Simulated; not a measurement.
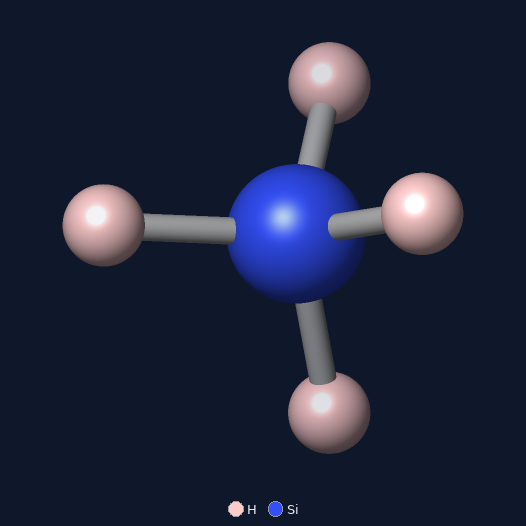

Every bond is drawn as one stick, whatever its order.

The computed structure is the end point of a PBE0-D4/def2-TZVP optimisation.

Question: Give the formula.

Answer: SiH4, 5 atoms: 1 silicon and 4 hydrogen.

Question: How many atoms are distinct by symmetry?

Answer: 2: 4 H, 1 Si.

Question: Count the bonded pairs by element.

Answer: 4 Si–H. Sticks follow a distance rule.

Question: What is the point group of this geometry?

Answer: Td.

The parts below concern this one geometry. Atoms keep their numbers from picture to picture.

### Geometry

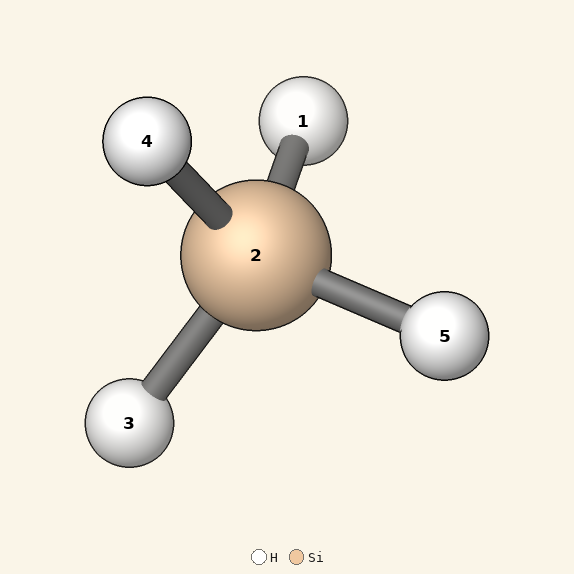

Give these bond angles: H1–Si2–H3.

```csv
angle,degrees
H1–Si2–H3,109.5
```

### Electronic properties

Method: RKS PBE0-D4/def2-TZVPP.

Question: Give the LUMO energy (Kohn–Sham orbital) at this level.

Answer: 1.06 eV.

Question: Give the HOMO energy (Kohn–Sham orbital) at this level.

Answer: −9.86 eV.

### Vibrations

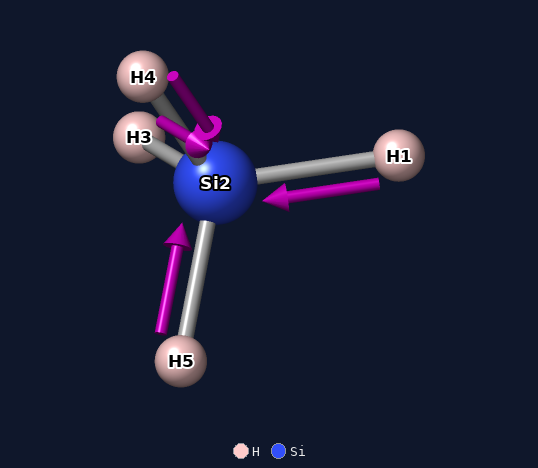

The arrows show one normal mode. Harmonic vibrations computed with RKS PBE0-D4/def2-TZVP at a stationary point of the same level.

Question: Describe the motion.

Answer: Mostly in-phase stretching of 4 Si–H bonds.

Question: Estimate its harmonic wavenumber.

Answer: 2236 cm⁻¹; it is mode 6 of 9 counted from the lowest.

### Charges

The questions are on Mulliken charges. Level of theory: RKS PBE0-D4/def2-TZVP.

Give the Mulliken charges atom by atom.

| atom | value (e) |
| --- | --- |
| H1 | −0.02 |
| Si2 | 0.07 |
| H3 | −0.02 |
| H4 | −0.02 |
| H5 | −0.02 |

### Thermal motion

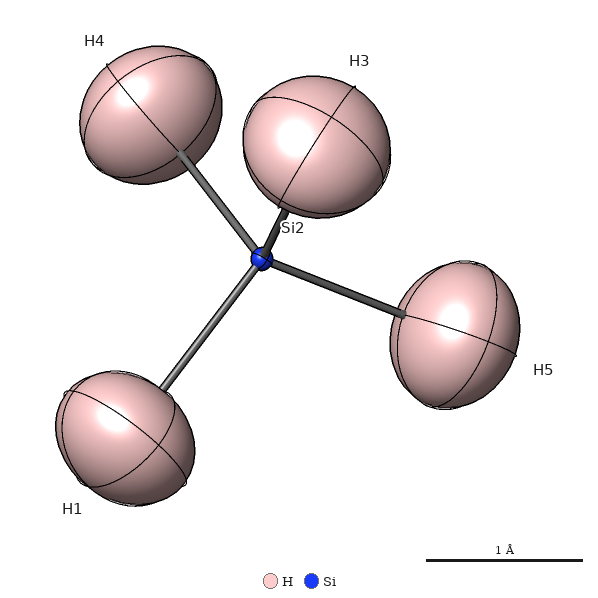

Displacement ellipsoids at the 50 % level, enlarged 3 times, from the internal vibrations of the free molecule (harmonic, no overall translation or rotation; no half-axis is drawn under 0.075 Å). Vibrations computed with RKS PBE0-D4/def2-TZVP. Temperature: 298 K.

Question: Which atom moves most?

Answer: H1, H3, H4, H5, with U_eq = 0.0097 Å².

List U_eq and the three principal root-mean-square amplitudes for each kind of atom.

```tsv
atom	U_eq (Å²)	rms amplitudes (Å)
H1, H3, H4, H5	0.0097	0.085, 0.104, 0.104
Si2	0.00007	0.008, 0.008, 0.008
```

Mulliken values depend strongly on the basis set and can even reverse the polarity of a bond.

Wall-clock times with 5 atoms in the input: PBE0-D4/def2-TZVPP, 0.5 s; PBE0-D4/def2-TZVP relaxation, 1.6 s; PBE0-D4/def2-TZVP vibrational analysis, 5.5 s. They ran on 2 threads of Arm Neoverse V1. Launch command: `dft run in.yaml --threads 2 --pin off --events-out ev --progress --plain --max-ram 4352MiB`. The times give a sense of scale, and aren't a controlled comparison. The hosts were shared, and the program was a development build.
